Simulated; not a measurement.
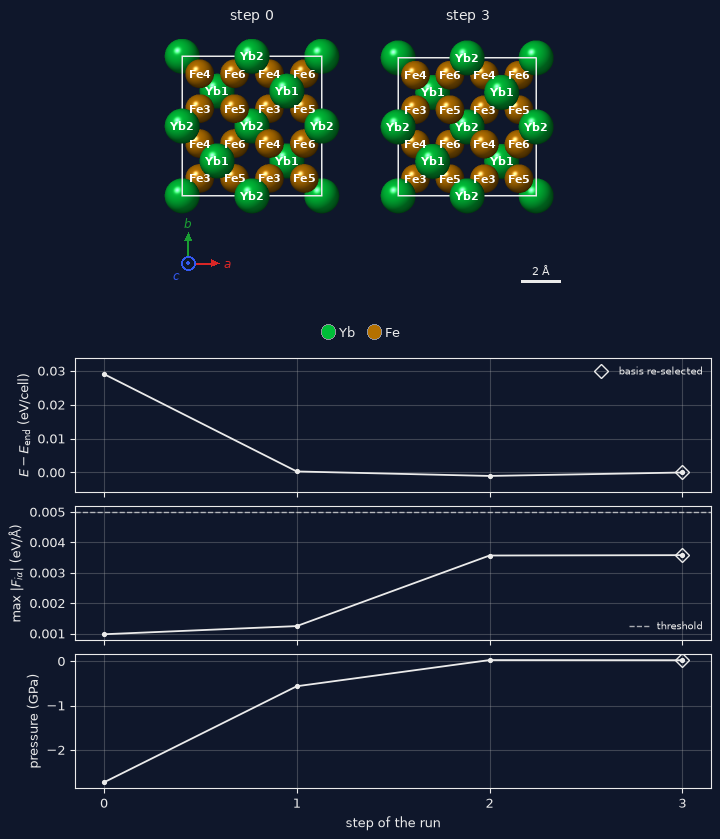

First and last geometry of a relaxation of a crystal of YbFe$_{2}$ (a generated structure, set up in Fd-3m), with the history of the run. A spheres-only model of the conventional cell (4 times the calculation's cell), seen along the c axis. Lengths and directions refer to the drawn axes.

Computed with DFT PBE, scalar-relativistic, plane waves, PAW; settings changed.

Input file:
```yaml
crystal:
  lattice:
    - [0.0, 3.62750817, 3.62750817]
    - [3.62750817, 0.0, 3.62750817]
    - [3.62750817, 3.62750817, 0.0]
  atoms:
    - { symbol: Yb, position: [0.75, 0.75, 0.75], spin: 0.19 }
    - { symbol: Yb, position: [0.5, 0.5, 0.5], spin: 0.19 }
    - { symbol: Fe, position: [0.125, 0.125, 0.125], spin: 2.26 }
    - { symbol: Fe, position: [0.625, 0.125, 0.125], spin: 2.26 }
    - { symbol: Fe, position: [0.125, 0.625, 0.125], spin: 2.26 }
    - { symbol: Fe, position: [0.125, 0.125, 0.625], spin: 2.26 }
basis:
  ecutwfc: 420
kpoints:
  mp_grid: { grid: [8, 8, 8], shift: [0.5, 0.5, 0.5] }
hamiltonian:
  xc: pbe
scf:
  occupations: { method: gaussian, width: 0.05 }
  mixing: { preconditioner: local_kerker }
output:
  forces: true
  eigenvalues: true
  stress: true
magnetization:
  spin_polarized: true
relax:
  adjacent_minimum: "off"
  f_tol: 0.005
  max_steps: 80
  cell: { stress_tol: 0.05 }
```

Command:
```bash
dft run input.yaml --threads 8 --pin off --max-ram 14336MiB --backend cpu --events-out ev --progress --plain --runs-dir out
```

Read the history and describe the run.

It converged. No atom moves by more than 0.005 Å relative to the cell. Cell: a = b = c 7.255 → 7.171 Å (−1.2 %). Volume −3.4 %. Some distances before and after: Yb1–Yb2 3.142 → 3.105 Å, Yb1–Fe3 3.008 → 2.973 Å, Fe3–Fe4 2.565 → 2.536 Å. The space group stays Fd-3m (No. 227). After 2 accepted moves (3 points after the start) the energy has fallen by 29.1 meV per cell of the calculation. The largest force component goes from 0.00098 to 0.0036 eV/Å. Pressure: −2.73 GPa at the start and 0.02 GPa at the end. The SCF was repeated once at an unchanged geometry on a basis and grid sized afresh for the cell, which shifted the energy by 1.0 meV per cell of the calculation at most.

```tsv
step	E − E(0), meV/atom	largest force component, eV/Å	pressure, GPa	volume, Å³/atom	note
0	0.00	0.0010	-2.73	15.911	
1	-4.79	0.0012	-0.56	15.477	
2	-5.01	0.0036	0.02	15.367	
3	-4.84	0.0036	0.02	15.367	same geometry, new basis
```

Limits of the set-up: 4f states are treated without a Hubbard U.

Time and hardware: the run behind this (6 atoms in its input) needed 61 s (wall time) on 8 threads of Arm Neoverse V1, with a peak memory of 1.1 GiB. The host was shared with other jobs. The program was a development build.
